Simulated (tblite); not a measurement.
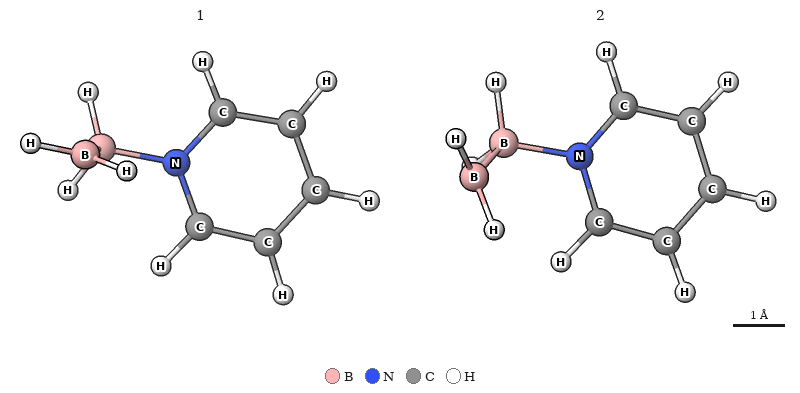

Two geometries of C5H9B2N, drawn at one scale. One is the start of a relaxation, the other its converged end. The picture is a ball-and-stick view, seen at a tilt.

These are results of GFN2-xTB geometry optimisation, gas phase (tblite 0.8.0), not measurements. 

### Which of the two is the end point?

Structure 1 is the relaxed one. An H atom moves most after the best rigid fit: 1.45 Å. By element the largest moves are H 1.45 Å, B 0.53 Å, C 0.34 Å, N 0.16 Å. Among the contacts that change: C–H 1.112 → 1.079 Å, B–H 1.193 → 1.172 Å, B–B 1.667 → 1.683 Å, C–N 1.352 → 1.341 Å. Among the angles between lasting bonds that change: B–N–C 115.6° → 121.3°, N–C–H 121.4° → 115.7°, C–N–C 122.7° → 117.4°. Groups turn about B–N by about 35°. The energy falls by 56.3 kJ/mol in 92 geometry steps. The run took 0.96 s on 1 thread of Arm Neoverse N1, with other jobs on the host.
